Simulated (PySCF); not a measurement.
# C5H8FNO: a tour of settings, part 2 of 2

PySCF 2.14.0. Atoms count from 0. The steps go on from the part before.

### Step 6. J couplings: mPW1PW91/STO-3G

What the job is given:

```
{"job": {"kind": "j", "xc": "mPW1PW91", "basis": "STO-3G", "scf": {"max_cycle": 68}}, "charge": 0, "multiplicity": 1}
C      2.768442    -0.656119    -0.878683
C      1.973756     0.527886    -0.620275
F      1.964026     1.647565    -1.610376
C      0.977986     0.817588     0.664113
N     -0.550759     0.609690     0.265008
C     -1.322779    -0.592331     0.697923
C     -2.862906    -0.649936     0.069083
O     -0.819998    -1.505879     1.526047
H      2.772390    -1.552117    -0.110508
H      3.424821    -0.757171    -1.857747
H      1.138943     1.946480     1.052574
H      1.213640     0.037846     1.546202
H     -0.975208     1.292816    -0.498046
H     -3.454528     0.358144     0.322832
H     -3.444928    -1.580794     0.539045
H     -2.811257    -0.779251    -1.119743
```

Level: mPW1PW91/STO-3G indirect spin-spin coupling, non-relativistic, gas phase.

The program printed:

```text
final grid: 132824 points
cycle   1  E = -419.1206170499  dE = -8.280e-03  |g| = 8.342e-01  |ddm| = 5.003e+00
cycle   2  E = -416.8912401763  dE =  2.229e+00  |g| = 2.709e+00  |ddm| = 4.214e+00
cycle   3  E = -419.3238286531  dE = -2.433e+00  |g| = 4.561e-01  |ddm| = 3.620e+00
cycle   4  E = -419.3796972684  dE = -5.587e-02  |g| = 2.104e-01  |ddm| = 7.979e-01
cycle   5  E = -419.3922258854  dE = -1.253e-02  |g| = 4.859e-02  |ddm| = 2.517e-01
cycle   6  E = -419.3929066818  dE = -6.808e-04  |g| = 2.814e-02  |ddm| = 7.876e-02
cycle   7  E = -419.3930983931  dE = -1.917e-04  |g| = 1.325e-02  |ddm| = 3.308e-02
cycle   8  E = -419.3931478057  dE = -4.941e-05  |g| = 3.137e-03  |ddm| = 1.598e-02
cycle   9  E = -419.3931515016  dE = -3.696e-06  |g| = 7.081e-04  |ddm| = 5.252e-03
cycle  10  E = -419.3931516732  dE = -1.716e-07  |g| = 1.585e-04  |ddm| = 1.134e-03
cycle  11  E = -419.3931516816  dE = -8.370e-09  |g| = 3.405e-05  |ddm| = 2.433e-04
cycle  12  E = -419.3931516820  dE = -4.004e-10  |g| = 6.263e-06  |ddm| = 5.038e-05
converged SCF energy = -419.3931516820

Indirect spin-spin couplings (Hz)
  i      j    bonds     total        FC       PSO       DSO        SD
  0 C    1 C    1     81.596    88.560    -7.150     0.186         -
  0 C    2 F    2     36.245    26.603   -16.208    -0.105    25.954
  0 C    3 C    2     -2.874    -2.775    -0.083    -0.016         -
  0 C    4 N    3     -2.820    -2.874     0.060     0.007    -0.013
  0 C    6 C    5      0.445     0.466     0.001    -0.022         -
  0 C    8 H    1    164.869   164.643    -0.312     0.537         -
  0 C    9 H    1    164.473   164.213    -0.271     0.531         -
  0 C   10 H    3      7.469     7.809    -0.038    -0.302         -
  0 C   11 H    3      0.901     1.077    -0.235     0.060         -
  0 C   12 H    4     -0.299    -0.070    -0.034    -0.195         -
  0 C   13 H    6     -0.252    -0.129     0.012    -0.136         -
  1 C    2 F    1   -313.286  -266.668   -30.402     0.974   -17.191
  1 C    3 C    1     37.376    38.281    -1.131     0.226         -
  1 C    4 N    2      3.281     3.139     0.113    -0.024     0.054
  1 C    5 C    3     -0.473    -0.467    -0.014     0.007         -
  1 C    6 C    4     -0.422    -0.415     0.011    -0.018         -
  1 C    7 O    4     -0.219    -0.191    -0.025    -0.002         -
  1 C    8 H    2    -17.140   -15.735    -1.197    -0.208         -
  1 C    9 H    2    -22.075   -20.603    -1.229    -0.243         -
  1 C   10 H    2     -6.883    -6.933    -0.016     0.066         -
  1 C   11 H    2     -3.493    -3.526    -0.060     0.093         -
  1 C   12 H    3     -0.378    -0.433    -0.009     0.065         -
  1 C   14 H    5     -0.227    -0.140     0.040    -0.128         -
  2 F    3 C    2      6.341     4.678     0.426     0.068     1.169
  2 F    4 N    3      2.107     1.640     0.214    -0.026     0.280
  2 F    6 C    5     -0.284    -0.242     0.103    -0.072    -0.073
  2 F    7 O    5     -0.391    -0.008    -0.351     0.073    -0.105
  2 F    8 H    3    -24.894   -18.430    -1.562    -1.482    -3.421
  2 F    9 H    3    -19.607   -14.578    -2.546    -0.025    -2.458
  2 F   10 H    3     -3.494    -4.177     1.025     0.266    -0.607
  2 F   11 H    3     -2.884    -3.521     1.727    -1.183     0.093
  2 F   12 H    4      0.428     0.022    -0.124     0.638    -0.108
  2 F   14 H    6     -0.240    -0.067     0.385    -0.518    -0.040
  2 F   15 H    6      0.153     0.004     0.281    -0.012    -0.120
  3 C    4 N    1     -6.294    -6.462     0.592    -0.088    -0.335
  3 C    5 C    2     -0.927    -0.808    -0.126     0.007         -
  3 C    6 C    3      2.002     2.045     0.008    -0.051         -
  3 C    7 O    3      0.086    -0.044     0.139    -0.010         -
  3 C    8 H    3      2.915     2.894    -0.035     0.056         -
  3 C    9 H    3      8.621     8.921     0.017    -0.317         -
  3 C   10 H    1    132.983   132.469    -0.204     0.718         -
  3 C   11 H    1    127.730   127.159    -0.188     0.759         -
  3 C   12 H    2      1.482     1.856    -0.137    -0.236         -
  3 C   13 H    4     -0.446    -0.303     0.017    -0.160         -
  3 C   14 H    4      0.709     0.907     0.032    -0.231         -
  3 C   15 H    4     -0.339    -0.199     0.014    -0.154         -
  4 N    5 C    1      1.853    -0.603     1.982    -0.108     0.581
  4 N    6 C    2     -5.261    -5.347     0.057    -0.005     0.035
  4 N    7 O    2     -0.841     0.381    -2.584    -0.005     1.366
  4 N    8 H    4      1.415     1.336     0.012     0.013     0.053
  4 N    9 H    4      1.417     1.365     0.002     0.072    -0.023
  4 N   10 H    2     -0.145    -0.118    -0.049     0.001     0.021
  4 N   11 H    2      0.622     0.630    -0.020    -0.023     0.035
  4 N   12 H    1    -46.892   -46.322    -0.203    -0.410     0.042
  4 N   13 H    3      1.163     1.135     0.047    -0.028     0.008
  4 N   14 H    3     -2.243    -2.378     0.015     0.129    -0.009
  4 N   15 H    3      0.866     0.807     0.058    -0.013     0.014
  5 C    6 C    1     37.382    38.018    -0.835     0.199         -
  5 C    7 O    1     41.688    34.883     6.947    -0.143         -
  5 C    9 H    5     -0.175    -0.047    -0.002    -0.126         -
  5 C   10 H    3      1.706     1.999    -0.053    -0.240         -
  5 C   11 H    3      0.365     0.594    -0.378     0.148         -
  5 C   12 H    2      1.142     2.020    -0.642    -0.236         -
  5 C   13 H    2     -7.755    -7.880     0.079     0.046         -
  5 C   14 H    2     -4.314    -4.269    -0.075     0.031         -
  5 C   15 H    2     -7.940    -8.087     0.089     0.058         -
  6 C    7 O    2      1.169     0.677     0.474     0.018         -
  6 C    8 H    6     -0.279    -0.212     0.009    -0.076         -
  6 C    9 H    6     -0.298    -0.203     0.016    -0.112         -
  6 C   11 H    4     -0.523    -0.339     0.023    -0.207         -
  6 C   12 H    3     -0.401    -0.483    -0.034     0.116         -
  6 C   13 H    1    119.120   118.741    -0.094     0.473         -
  6 C   14 H    1    123.323   122.960    -0.097     0.459         -
  6 C   15 H    1    118.751   118.364    -0.087     0.474         -
  7 O   11 H    4      0.203     0.184     0.202    -0.182         -
  7 O   12 H    3      2.962     1.319     1.359     0.285         -
  7 O   13 H    3     -0.152    -0.482     0.164     0.166         -
  7 O   14 H    3      0.459     0.108     0.359    -0.008         -
  7 O   15 H    3     -0.265    -0.578     0.163     0.150         -
  8 H    9 H    2     -7.563    -5.600     0.546    -2.509         -
  8 H   10 H    4     -3.418    -2.625     0.157    -0.951         -
  8 H   11 H    4      0.221    -0.710    -0.296     1.226         -
  8 H   12 H    5     -0.760     0.011     0.118    -0.890         -
  8 H   13 H    7     -0.371     0.052     0.097    -0.521         -
  8 H   14 H    7     -0.294    -0.056     0.051    -0.290         -
  9 H   10 H    4     -1.961    -0.901     0.179    -1.239         -
  9 H   11 H    4     -2.279    -1.321     0.123    -1.081         -
  9 H   12 H    5     -0.673    -0.031     0.091    -0.732         -
  9 H   13 H    7     -0.420     0.035     0.096    -0.551         -
  9 H   14 H    7     -0.458    -0.057     0.082    -0.484         -
  9 H   15 H    7     -0.165     0.005     0.023    -0.193         -
 10 H   11 H    2    -13.155   -12.109     0.279    -1.325         -
 10 H   12 H    3     -0.773    -0.538     0.085    -0.320         -
 10 H   13 H    5     -0.344    -0.034     0.066    -0.376         -
 10 H   14 H    5     -0.582     0.137     0.168    -0.886         -
 10 H   15 H    5     -0.801    -0.189     0.154    -0.766         -
 11 H   12 H    3      8.363    10.414     0.368    -2.419         -
 11 H   13 H    5     -0.586     0.018     0.132    -0.736         -
 11 H   14 H    5     -0.760    -0.143     0.133    -0.750         -
 11 H   15 H    5     -0.612     0.045     0.148    -0.806         -
 12 H   13 H    4      0.727     0.007    -0.186     0.906         -
 12 H   14 H    4     -1.232    -0.216     0.229    -1.245         -
 12 H   15 H    4      0.849     0.199    -0.176     0.827         -
 13 H   14 H    2    -14.086   -12.578     0.405    -1.914         -
 13 H   15 H    2    -14.988   -13.549     0.406    -1.845         -
 14 H   15 H    2    -14.420   -12.935     0.402    -1.888         -
```

It took 10 s on 1 thread of Intel Xeon Platinum 8488C, shared host; peak memory 0.5 GiB.

The run ended normally, but its values are not to be used for the molecule: the state lies near a triplet instability (lowest triplet Hessian root 0.036 Eh), which can inflate the couplings, so they are set aside; all coordinates were scaled by 1.1; the basis STO-3G is minimal. Its HOMO lies at -3.75 eV, against -7.22 eV in step 2 (PBE0/6-31G), a different level, so the two don't compare directly.

### Step 7. Comparing the runs: NMR shifts

Shifts (ppm) of some atoms, chosen among heavy atoms and hydrogens apart, means over like atoms, with basis size and wall time:

| run | C1 | C5 | H8 | H13 | F2 | N4 | O7 | functions | time |
| --- | --- | --- | --- | --- | --- | --- | --- | --- | --- |
| PBE0/6-31G | 164.0 | 158.3 | 4.99 | 2.00 | -108.6 | 107.4 | 394.2 | 88 | 19 s |
| PBE0/pcSseg-1 | 176.3 | 168.9 | 4.80 | 1.93 | -97.6 | 130.6 | 424.0 | 176 | 36 s |
| PBE0/IGLO-II | 175.5 | 167.5 | 4.73 | 1.78 | -94.8 | 127.3 | 415.9 | 224 | 38 s |

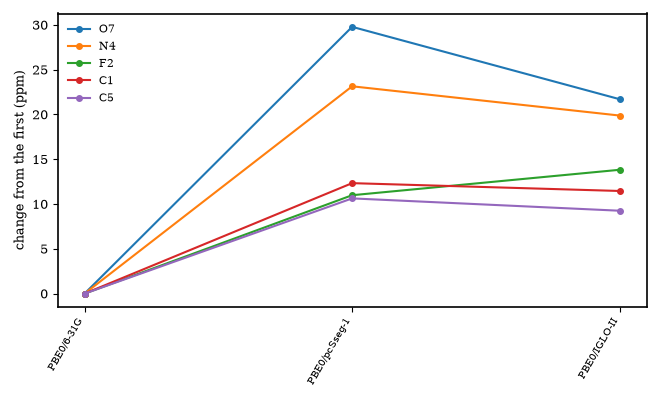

How five of the tabulated atoms move from run to run.

### Step 8. Summary of results

This closing draws on all 2 parts.

```
                                                                  quantity                                            value
                                       13C shifts against TMS (PBE0/6-31G)               164.0, 158.3, 95.0, 41.5, 24.0 ppm
       1H shifts against TMS (PBE0/6-31G, means over atoms taken as alike)                 4.99, 4.95, 4.89, 4.27, 2.00 ppm
                                     19F shifts against CFCl3 (PBE0/6-31G)                                       -108.6 ppm
                                       15N shifts against NH3 (PBE0/6-31G)                                        107.4 ppm
                                       17O shifts against H2O (PBE0/6-31G)                                        394.2 ppm
potential on the surface of density 0.002 e/bohr³, 1st and 99th percentile                               -2.10 V and 2.10 V
                                            lowest singlet (PBE/def2-SVPD)                      4.89 eV (254 nm), f = 0.005
                                  brightest single state of those computed                      state 2, 5.47 eV, f = 0.039
                                                  range of the shift of O7                               394.2 to 424.0 ppm
                                             property runs in this session  5, of which 0 failed and 1 gave unsound results
```

What this shows: Single values in the summary come from the first sound run of each kind (PBE0/6-31G; PBE/def2-SVPD), which need not be the best level. At PBE0/6-31G: The largest span, 776 ppm, is at O7, where the paramagnetic term is -471 ppm. The lowest singlet, at 4.89 eV, is HOMO→LUMO 0.97 and is weak; of the 6 states computed, the strongest absorption comes from state 2 at 5.47 eV. The lowest singlet moves an electron between orbitals on different atoms, a charge-transfer state, which PBE without long-range exact exchange places too low; its energy and rank are unsure. In ppm, O7 moves most: its shift spreads over 29.8 ppm, from 394.2 (PBE0/6-31G) to 424.0 (PBE0/pcSseg-1). Part of that comes from the computed reference.
